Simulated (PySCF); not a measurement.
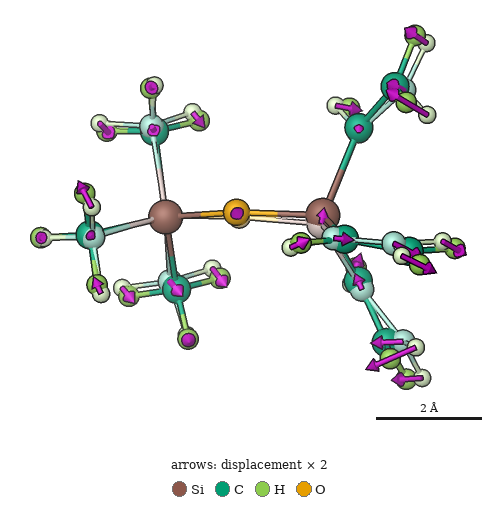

A relaxation of C9H18OSi2. The starting structure is drawn faded, the final one solid; purple arrows show the displacements, 2 times their true length. The two geometries are superimposed by the best rigid fit.

A ball-and-stick model, seen at a tilt.

The start comes from GFN2-xTB. Its atoms were then displaced at random by about 0.03 Å.

Theory: PBE0-D3(BJ)/def2-SVP geometry optimisation, gas phase (PySCF 2.14.0, density-fitted response routines). 

What happened in the run?

The largest move after the best rigid fit is that of an H atom, 0.60 Å. By element the largest moves are H 0.60 Å, C 0.37 Å, O 0.19 Å, Si 0.17 Å. Some distances before and after: C–H 0.978 → 1.101 Å, C–Si 1.981 → 1.871 Å, C–H 0.998 → 1.096 Å, C–H 1.186 → 1.101 Å. Among the angles between lasting bonds that change: Si–O–Si 158.9° → 148.3°, C–C–H 113.7° → 121.5°, C–C–H 128.6° → 122.2°. Among other motions, groups turn about C–Si by about 20°. After 13 geometry steps the energy has fallen by 39.1 kcal/mol.

The PBE0-D3(BJ)/def2-SVP geometry optimisation behind this (30 atoms in its input) took 7.1 min (wall time) on 2 threads of Intel Xeon at 2.6 GHz, with a peak memory of 2.1 GiB. The host was shared, so the time is rough.
